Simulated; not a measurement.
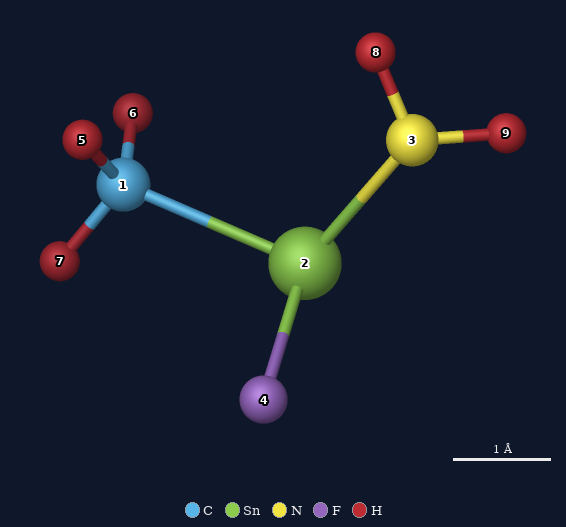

The structure as given in the input (ball-and-stick view, seen at a tilt; atoms are numbered from 1 in the order of the input). Sticks mark near contacts.

CH5FNSn: geometry relaxation (part 1 of 2)

- system: CH5FNSn, multiplicity 2
- method: PBE0/def2-SVP, UKS, core potentials def2-SVP

Figures and captions count atoms from 1; the log counts them from 0 in places.

**The input**
```yaml
crystal:
  periodic: [false, false, false]
  atoms:
    - {symbol: C, position_ang: [-1.023300, 1.186900, 0.305600]}
    - {symbol: Sn, position_ang: [-0.012600, -0.424100, -0.632800]}
    - {symbol: N, position_ang: [1.522200, -1.085200, 0.465800]}
    - {symbol: F, position_ang: [-1.308600, -1.855400, -0.593400]}
    - {symbol: H, position_ang: [-1.191500, 0.935400, 1.352900]}
    - {symbol: H, position_ang: [-0.432400, 2.100700, 0.242800]}
    - {symbol: H, position_ang: [-1.985300, 1.342500, -0.181300]}
    - {symbol: H, position_ang: [1.719700, -0.610700, 1.333200]}
    - {symbol: H, position_ang: [2.381600, -1.312000, -0.009700]}
basis:
  gaussian: {orbitals: def2-SVP}
magnetization: {spin_polarized: true, initial_magnetization: 1}
hamiltonian: {xc: {name: PBE0}}
relax: {}
```

Run on 1 thread of Arm Neoverse V1, 24 GiB of memory available, shared host.

Command:
```bash
dft run molecule.yaml --threads 1 --pin off --max-ram 3480MiB --events-out events.jsonl --progress --plain --runs-dir runs
```

**What the program printed**
```
The last accepted step is kept in runs//last_step.txt (removed where the run ends without a failure and the disk answers)
Functional definition: PBE0
  name "PBE0"
  parameter a = 0.25
  parameter kappa = 0.804
  parameter beta = 0.06672455060314922
  exchange = (1 - a)*pbe_x(kappa = kappa, mu = beta*pi^2/3) + a*exact_x
  correlation = pbe_c(beta = beta)
1111 factors; integrals over basis functions are off by at most 3.2e-4 eV
mean field evaluation 1: about -11135.7271 eV, gradient 5.1e1 eV
mean field evaluation 2: about -11112.4928 eV, gradient 8.2e1 eV
mean field evaluation 4: about -11146.9348 eV, gradient 5.3e0 eV
mean field evaluation 8: about -11147.1081 eV, gradient 2.0e-1 eV
mean field evaluation 16: about -11147.1084 eV, gradient 1.6e-4 eV
mean field -11147.10842093 eV, -409.6486786876 hartree, gradient 3.8e-5 eV, S^2 0.752384; 0 other end points of the search recorded, 0 dependent functions left out
the calculation of the forces begins
reference -11147.10845012 eV, -409.6486797605 hartree; 25, 24 occupied and 68, 69 virtual orbitals, 1111 factors
relax step   1: F+E_penalty+E_count = -11147.10842093 eV  Δ(F+E_penalty+E_count) = +0.000e0 eV  max|allowed force component| = 8.790e-1 eV/Å  Δτ_max = 0.0000 Å  (30 SCF iters, accepted)
these checks for a lower state are left out or cut short: starts, cluster_reference, orbital_swaps, neighbouring_geometries, increment
1111 factors; integrals over basis functions are off by at most 3.4e-4 eV
mean field -11147.18764848 eV, -409.6515902465 hartree, gradient 2.9e-5 eV, S^2 0.753746; 0 other end points of the search recorded, 0 dependent functions left out
[... from here on the field's lines of each further geometry are left out, up to the last ...]
relax step   2: F+E_penalty+E_count = -11147.18764848 eV  Δ(F+E_penalty+E_count) = -7.923e-2 eV  max|allowed force component| = 6.345e-1 eV/Å  Δτ_max = 0.1910 Å  (35 SCF iters, accepted)
relax step   3: F+E_penalty+E_count = -11147.21144097 eV  Δ(F+E_penalty+E_count) = -2.379e-2 eV  max|allowed force component| = 9.406e-1 eV/Å  Δτ_max = 0.1925 Å  (35 SCF iters, accepted)
relax step   4: F+E_penalty+E_count = -11147.24874129 eV  Δ(F+E_penalty+E_count) = -3.730e-2 eV  max|allowed force component| = 4.022e-1 eV/Å  Δτ_max = 0.1359 Å  (34 SCF iters, accepted)
relax step   5: F+E_penalty+E_count = -11147.28363385 eV  Δ(F+E_penalty+E_count) = -3.489e-2 eV  max|allowed force component| = 1.930e-1 eV/Å  Δτ_max = 0.2000 Å  (34 SCF iters, accepted)
relax step   6: F+E_penalty+E_count = -11147.29413448 eV  Δ(F+E_penalty+E_count) = -1.050e-2 eV  max|allowed force component| = 2.003e-1 eV/Å  Δτ_max = 0.0749 Å  (33 SCF iters, accepted)
relax step   7: F+E_penalty+E_count = -11147.30345975 eV  Δ(F+E_penalty+E_count) = -9.325e-3 eV  max|allowed force component| = 2.608e-1 eV/Å  Δτ_max = 0.1243 Å  (33 SCF iters, accepted)
relax step   8: F+E_penalty+E_count = -11147.30460004 eV  Δ(F+E_penalty+E_count) = -1.140e-3 eV  max|allowed force component| = 2.988e-1 eV/Å  Δτ_max = 0.0129 Å  (29 SCF iters, accepted)
relax step   9: F+E_penalty+E_count = -11147.30609614 eV  Δ(F+E_penalty+E_count) = -1.496e-3 eV  max|allowed force component| = 7.948e-1 eV/Å  Δτ_max = 0.1945 Å  (33 SCF iters, accepted)
relax step  10: F+E_penalty+E_count = -11147.32359501 eV  Δ(F+E_penalty+E_count) = -1.750e-2 eV  max|allowed force component| = 8.434e-2 eV/Å  Δτ_max = 0.0869 Å  (33 SCF iters, accepted)
relax step  11: F+E_penalty+E_count = -11147.32566510 eV  Δ(F+E_penalty+E_count) = -2.070e-3 eV  max|allowed force component| = 1.649e-1 eV/Å  Δτ_max = 0.0842 Å  (34 SCF iters, accepted)
relax step  12: F+E_penalty+E_count = -11147.32657769 eV  Δ(F+E_penalty+E_count) = -9.126e-4 eV  max|allowed force component| = 1.103e-1 eV/Å  Δτ_max = 0.0344 Å  (34 SCF iters, accepted)
relax step  13: F+E_penalty+E_count = -11147.32739854 eV  Δ(F+E_penalty+E_count) = -8.209e-4 eV  max|allowed force component| = 1.172e-2 eV/Å  Δτ_max = 0.0284 Å  (34 SCF iters, accepted)
relax step  14: F+E_penalty+E_count = -11147.32749235 eV  Δ(F+E_penalty+E_count) = -9.381e-5 eV  max|allowed force component| = 2.800e-2 eV/Å  Δτ_max = 0.0204 Å  (35 SCF iters, accepted)
relax step  15: F+E_penalty+E_count = -11147.32762813 eV  Δ(F+E_penalty+E_count) = -1.358e-4 eV  max|allowed force component| = 1.938e-2 eV/Å  Δτ_max = 0.0151 Å  (28 SCF iters, accepted)
relax step  16: F+E_penalty+E_count = -11147.32781862 eV  Δ(F+E_penalty+E_count) = -1.905e-4 eV  max|allowed force component| = 3.970e-2 eV/Å  Δτ_max = 0.0432 Å  (33 SCF iters, accepted)
relax step  17: F+E_penalty+E_count = -11147.32799578 eV  Δ(F+E_penalty+E_count) = -1.772e-4 eV  max|allowed force component| = 6.452e-2 eV/Å  Δτ_max = 0.0306 Å  (34 SCF iters, accepted)
relax step  18: F+E_penalty+E_count = -11147.32823282 eV  Δ(F+E_penalty+E_count) = -2.370e-4 eV  max|allowed force component| = 1.090e-1 eV/Å  Δτ_max = 0.0458 Å  (33 SCF iters, accepted)
relax step  19: F+E_penalty+E_count = -11147.32854745 eV  Δ(F+E_penalty+E_count) = -3.146e-4 eV  max|allowed force component| = 1.030e-1 eV/Å  Δτ_max = 0.0298 Å  (34 SCF iters, accepted)
relax step  20: F+E_penalty+E_count = -11147.32937191 eV  Δ(F+E_penalty+E_count) = -8.245e-4 eV  max|allowed force component| = 8.811e-2 eV/Å  Δτ_max = 0.0385 Å  (33 SCF iters, accepted)
relax step  21: F+E_penalty+E_count = -11147.32994409 eV  Δ(F+E_penalty+E_count) = -5.722e-4 eV  max|allowed force component| = 1.484e-1 eV/Å  Δτ_max = 0.0874 Å  (32 SCF iters, accepted)
relax step  22: F+E_penalty+E_count = -11147.33072241 eV  Δ(F+E_penalty+E_count) = -7.783e-4 eV  max|allowed force component| = 1.067e-1 eV/Å  Δτ_max = 0.0198 Å  (29 SCF iters, accepted)
relax step  23: F+E_penalty+E_count = -11147.33177160 eV  Δ(F+E_penalty+E_count) = -1.049e-3 eV  max|allowed force component| = 2.592e-2 eV/Å  Δτ_max = 0.0441 Å  (33 SCF iters, accepted)
relax step  24: F+E_penalty+E_count = -11147.33225504 eV  Δ(F+E_penalty+E_count) = -4.834e-4 eV  max|allowed force component| = 1.236e-1 eV/Å  Δτ_max = 0.0854 Å  (34 SCF iters, accepted)
relax step  25: F+E_penalty+E_count = -11147.33306044 eV  Δ(F+E_penalty+E_count) = -8.054e-4 eV  max|allowed force component| = 3.566e-2 eV/Å  Δτ_max = 0.0148 Å  (29 SCF iters, accepted)
relax step  26: F+E_penalty+E_count = -11147.33347998 eV  Δ(F+E_penalty+E_count) = -4.195e-4 eV  max|allowed force component| = 1.208e-2 eV/Å  Δτ_max = 0.0305 Å  (34 SCF iters, accepted)
relax step  27: F+E_penalty+E_count = -11147.33355765 eV  Δ(F+E_penalty+E_count) = -7.767e-5 eV  max|allowed force component| = 1.145e-1 eV/Å  Δτ_max = 0.0928 Å  (32 SCF iters, accepted)
relax step  28: F+E_penalty+E_count = -11147.33420523 eV  Δ(F+E_penalty+E_count) = -6.476e-4 eV  max|allowed force component| = 2.335e-2 eV/Å  Δτ_max = 0.0143 Å  (29 SCF iters, accepted)
relax step  29: F+E_penalty+E_count = -11147.33334845 eV  Δ(F+E_penalty+E_count) = +8.568e-4 eV  max|allowed force component| = 1.467e-1 eV/Å  Δτ_max = 0.0129 Å  (37 SCF iters, rejected (line search))
relax step  30: F+E_penalty+E_count = -11147.33431963 eV  Δ(F+E_penalty+E_count) = -1.144e-4 eV  max|allowed force component| = 3.717e-3 eV/Å  Δτ_max = 0.0064 Å  (29 SCF iters, accepted)
relax step  31: F+E_penalty+E_count = -11147.33450264 eV  Δ(F+E_penalty+E_count) = -1.830e-4 eV  max|allowed force component| = 1.858e-2 eV/Å  Δτ_max = 0.0302 Å  (34 SCF iters, accepted)
relax step  32: F+E_penalty+E_count = -11147.33418531 eV  Δ(F+E_penalty+E_count) = +3.173e-4 eV  max|allowed force component| = 1.041e-1 eV/Å  Δτ_max = 0.0800 Å  (33 SCF iters, rejected (line search))
relax step  33: F+E_penalty+E_count = -11147.33447205 eV  Δ(F+E_penalty+E_count) = +3.060e-5 eV  max|allowed force component| = 3.705e-2 eV/Å  Δτ_max = 0.0034 Å  (27 SCF iters, rejected (line search))
relax step  34: F+E_penalty+E_count = -11147.33452684 eV  Δ(F+E_penalty+E_count) = -2.420e-5 eV  max|allowed force component| = 1.708e-3 eV/Å  Δτ_max = 0.0017 Å  (25 SCF iters, accepted)
relax step  35: F+E_penalty+E_count = -11147.33467875 eV  Δ(F+E_penalty+E_count) = -1.519e-4 eV  max|allowed force component| = 4.400e-3 eV/Å  Δτ_max = 0.0317 Å  (35 SCF iters, accepted)
relax step  36: F+E_penalty+E_count = -11147.33454595 eV  Δ(F+E_penalty+E_count) = +1.328e-4 eV  max|allowed force component| = 6.716e-2 eV/Å  Δτ_max = 0.0611 Å  (34 SCF iters, rejected (line search))
the calculation of the forces begins
reference -11147.33478572 eV, -409.6569974403 hartree; 25, 24 occupied and 68, 69 virtual orbitals, 1111 factors
relax step  37: F+E_penalty+E_count = -11147.33475721 eV  Δ(F+E_penalty+E_count) = -7.846e-5 eV  max|allowed force component| = 4.364e-3 eV/Å  Δτ_max = 0.0248 Å  (34 SCF iters, accepted)
```

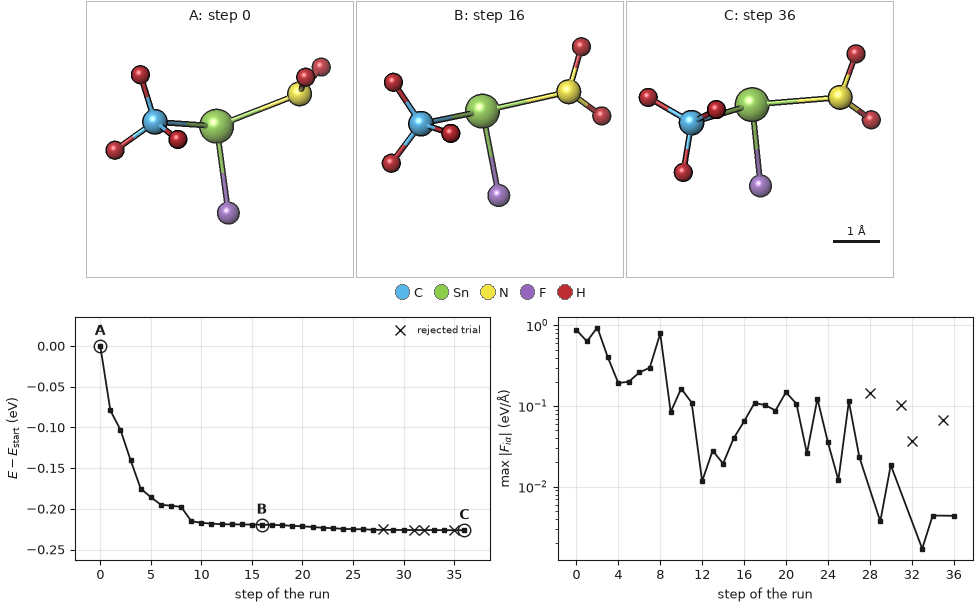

Frames of the relaxation (ball-and-stick view, seen at a tilt) above the curves, on which the letters mark them (the first geometry is step 0 here and step 1 in the log).

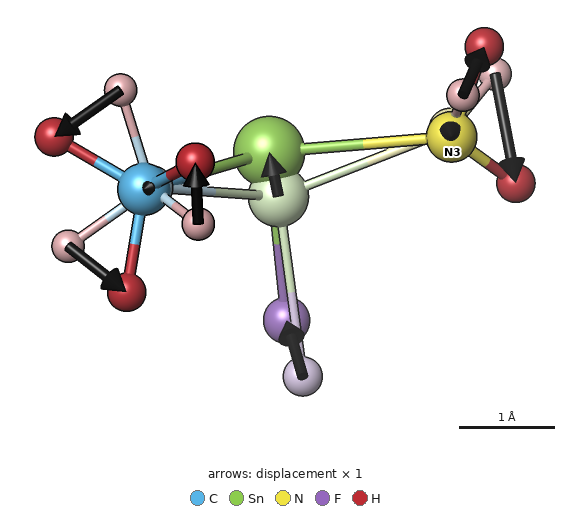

Start (faint) and end (solid) with the displacements as black arrows, at true length (ball-and-stick view, seen at a tilt). The two geometries are laid on each other by the best rigid fit. H9 moves most after the best rigid fit: 1.23 Å. By element the largest moves are H 1.23 Å, F 0.81 Å, Sn 0.48 Å, N 0.30 Å, C 0.12 Å. Among the contacts that change: C1–Sn2 2.121 → 2.188 Å, Sn2–N3 2.000 → 2.064 Å, Sn2–F4 1.931 → 1.960 Å, N3–H8 1.008 → 1.020 Å. Among the angles that change: N3–Sn2–F4 105.0° → 97.5°, Sn2–N3–H9 118.0° → 112.0°, C1–Sn2–N3 111.9° → 107.4°. After 36 geometry steps the energy has fallen by 0.226 eV. The largest force component goes from 0.88 to 0.0044 eV/Å. The line search rejected the trial steps at points 28, 31, 32, 35 (counted from 0) and went back. (Atoms are counted from 1 in the order of the input.)

```
1111 factors; integrals over basis functions are off by at most 8.3e-4 eV
mean field -11147.33475721 eV, -409.6569963925 hartree, gradient 1.1e-5 eV, S^2 0.756539; 1 other end points of the search recorded, 0 dependent functions left out
the calculation of the forces begins
reference -11147.33478572 eV, -409.6569974403 hartree; 25, 24 occupied and 68, 69 virtual orbitals, 1111 factors
Total energy: -11147.33478572 eV, -409.6569974403 hartree
Atom 0 at    -1.102178     1.256355     0.389408 Å, force    -0.002314     0.000193    -0.000155 eV/Å
Atom 1 at     0.281694    -0.047550    -0.694139 Å, force    -0.001531    -0.001864     0.000200 eV/Å
Atom 2 at     1.430100    -1.030700     0.711375 Å, force     0.001093     0.000581     0.000292 eV/Å
Atom 3 at    -0.862418    -1.558927    -1.193617 Å, force     0.001557     0.002665     0.000206 eV/Å
Atom 4 at    -0.707491     1.382179     1.407068 Å, force    -0.001790     0.001192    -0.004137 eV/Å
Atom 5 at    -1.219428     2.225065    -0.111779 Å, force     0.000418    -0.004266     0.003013 eV/Å
Atom 6 at    -2.056043     0.709943     0.407526 Å, force     0.004364     0.002226     0.001005 eV/Å
Atom 7 at     2.355956    -0.639161     0.882219 Å, force    -0.001944    -0.000425    -0.000428 eV/Å
Atom 8 at     1.549609    -2.019104     0.485039 Å, force     0.000148    -0.000303     0.000003 eV/Å
Dipole moment:     0.457124     0.440747     0.119111 e Å
```

**Trajectory as extended XYZ (Å, eV, eV/Å), 23 of the 37 frames kept, from step=1 to step=37**
```
9
Properties=species:S:1:pos:R:3:forces:R:3 step=1 energy=-11147.10842
C    -1.0233    1.1869    0.3056   -0.1730   0.2684   0.2042
Sn   -0.0126   -0.4241   -0.6328    0.2299   0.3086  -0.8790
N     1.5222   -1.0852    0.4658    0.1288  -0.3638   0.3003
F    -1.3086   -1.8554   -0.5934   -0.4426  -0.5128   0.0214
H    -1.1915    0.9354    1.3529   -0.0656  -0.0975   0.3686
H    -0.4324    2.1007    0.2428    0.1856   0.2397  -0.0443
H    -1.9853    1.3425   -0.1813   -0.2742   0.0356  -0.1454
H     1.7197   -0.6107    1.3332    0.1397   0.2606   0.3036
H     2.3816   -1.3120   -0.0097    0.2714  -0.1390  -0.1294
9
Properties=species:S:1:pos:R:3:forces:R:3 step=3 energy=-11147.21144
C    -1.0440    1.1949    0.3339   -0.0151  -0.0312   0.0826
Sn    0.0135   -0.4030   -0.7039   -0.0899   0.0459  -0.0420
N     1.5000   -1.0615    0.5446    0.7619   0.4519   0.5103
F    -1.2789   -1.8794   -0.6950    0.0694   0.0236  -0.0305
H    -1.2224    0.8622    1.3693    0.0176   0.0137  -0.0579
H    -0.4491    2.1195    0.3274   -0.0037  -0.0343  -0.0098
H    -2.0055    1.3661   -0.1688    0.0100   0.0021   0.0051
H     1.8932   -0.3143    1.1702   -0.2706  -0.9406  -0.8975
H     2.2629   -1.6065    0.1054   -0.4796   0.4688   0.4399
9
Properties=species:S:1:pos:R:3:forces:R:3 step=4 energy=-11147.24874
C    -1.0149    1.1658    0.3448   -0.1720   0.1565  -0.1534
Sn    0.0154   -0.3905   -0.7659   -0.0853   0.0233   0.2044
N     1.4450   -1.0029    0.5734    0.4022  -0.0236   0.0386
F    -1.2620   -1.8785   -0.7456    0.0686  -0.0040  -0.0767
H    -1.1508    0.8211    1.3791    0.0543  -0.0646   0.0161
H    -0.4290    2.0954    0.3194   -0.0075  -0.0053   0.0226
H    -1.9968    1.3366   -0.1186    0.0133   0.0325   0.0351
H     1.8961   -0.2398    1.0978   -0.0919  -0.3303  -0.3488
H     2.1668   -1.6291    0.1988   -0.1818   0.2157   0.2620
```
